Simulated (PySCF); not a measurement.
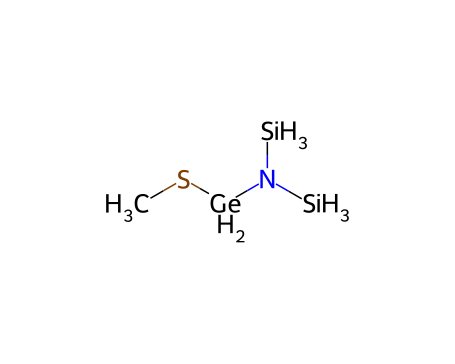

A structural formula.

Question: Transcribe the drawing into SMILES.

Answer: C[S][GeH2][N]([SiH3])[SiH3]

Question: What is the molecular formula?

Answer: CH11GeNSSi2.

Question: An optimisation with GFN2-xTB gave a structure of which point group?

Answer: C1. Other conformers may differ.

The parts below concern this one geometry. Atoms keep their numbers from picture to picture. The geometry was computed by an optimisation with GFN2-xTB. No frequency run is at hand to confirm it as a minimum.

### Shape

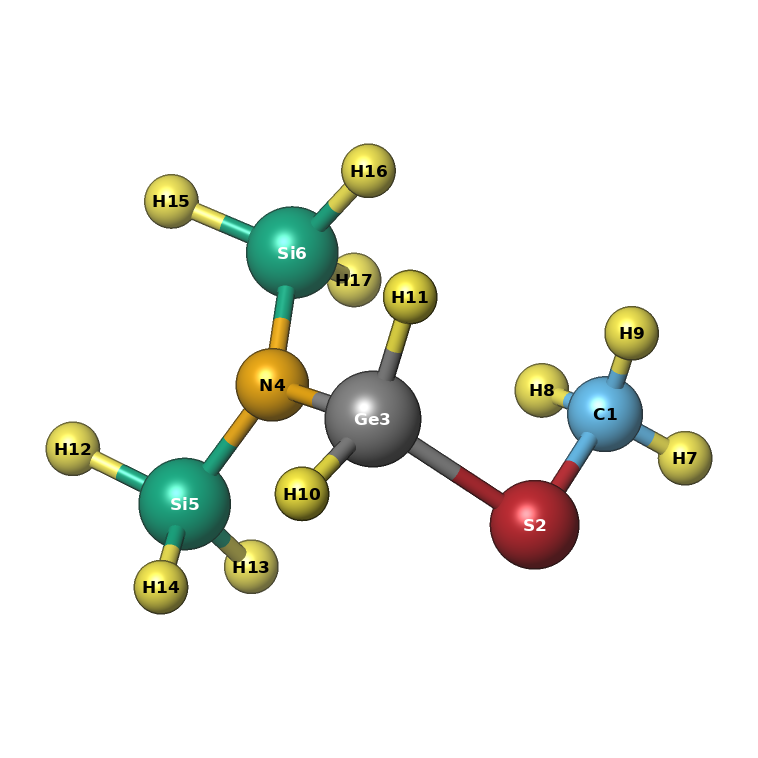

Numbered structure. No frequency run is at hand to confirm it as a minimum.

Question: How are the neighbours of atom 4 arranged?

Answer: N4 has 3 neighbours (Ge3 at 1.84, Si5 at 1.74, Si6 at 1.74 Å); the arrangement is trigonal planar.

Question: Describe the coordination of atom 5.

Answer: Si5 has 4 neighbours (N4 at 1.74, H12 at 1.46, H13 at 1.47, H14 at 1.46 Å); the arrangement is tetrahedral.

Question: What is the geometry at Ge3?

Answer: Ge3 has 4 neighbours (S2 at 2.21, N4 at 1.84, H10 at 1.51, H11 at 1.52 Å); the arrangement is tetrahedral.

Question: What is the geometry at C1?

Answer: C1 has 4 neighbours (S2 at 1.83, H7 at 1.08, H8 at 1.09, H9 at 1.09 Å); the arrangement is tetrahedral.

Question: What is the dihedral angle S2–Ge3–N4–Si5?

Answer: 74° in size, that is gauche.

### Electronic properties

No frequency run is at hand to confirm it as a minimum. Method: B3LYP/pcJ-1 (pcSseg-1 on Ge), gas phase (PySCF 2.14.0).

Question: Estimate the dipole moment.

Answer: 1.24 D.

### Spin–spin coupling

No frequency run is at hand to confirm it as a minimum. Method: B3LYP/pcJ-1 (pcSseg-1 on Ge) indirect spin-spin coupling, non-relativistic, gas phase (PySCF 2.14.0). Isotopes: 13C, 1H, 15N, 33S, 29Si.

Give the spin–spin coupling constants of these pairs, with the number of bonds between them: Si5/H13, N4/H10, N4/H13, N4/H12, Si5/Si6, Si5/H17, Si5/H16, Si5/H11, Si6/H11.

```tsv
pair	bonds apart	J (Hz)
Si5, H13	1	−224.0
N4, H10	2	−6.5
N4, H13	2	−3.1
N4, H12	2	−6.1
Si5, Si6	2	2.0
Si5, H17	3	−0.5
Si5, H16	3	−10.2
Si5, H11	3	−7.6
Si6, H11	3	−4.2
```

### Quadrupole coupling

No frequency run is at hand to confirm it as a minimum. Electric field gradients from the ground-state density, B3LYP/pcJ-1 (pcSseg-1 on Ge) (PySCF 2.14.0), non-relativistic apart from any core potentials.

Give the largest field-gradient component, the quadrupole coupling constant and the asymmetry for 33S at S2 (Q = −67.81 mb), 73Ge at Ge3 (Q = −196 mb), 14N at N4 (Q = 20.44 mb), 2H at H7 (Q = 2.86 mb), 2H at H8 (Q = 2.86 mb), 2H at H9 (Q = 2.86 mb), 2H at H10 (Q = 2.86 mb).

```json
{"atom": "S2", "V_zz (a.u.)": "−2.410", "e²qQ/h (MHz)": "38.4", "η": "0.77"}
{"atom": "Ge3", "V_zz (a.u.)": "−1.018", "e²qQ/h (MHz)": "46.9", "η": "0.66"}
{"atom": "N4", "V_zz (a.u.)": "−0.617", "e²qQ/h (MHz)": "−2.96", "η": "0.31"}
{"atom": "H7", "V_zz (a.u.)": "0.305", "e²qQ/h (MHz)": "0.205", "η": "0.05"}
{"atom": "H8", "V_zz (a.u.)": "0.300", "e²qQ/h (MHz)": "0.202", "η": "0.03"}
{"atom": "H9", "V_zz (a.u.)": "0.301", "e²qQ/h (MHz)": "0.202", "η": "0.03"}
{"atom": "H10", "V_zz (a.u.)": "0.152", "e²qQ/h (MHz)": "0.102", "η": "0.01"}
```

The geometry is semi-empirical. Around Ge, Si such bond lengths and angles can be off by a tenth of an ångström or more and by several degrees, and values that hang on the shape move with them.

Cost: the PySCF run behind this (17 atoms in its input) took 2.7 min on one thread (processor not recorded).
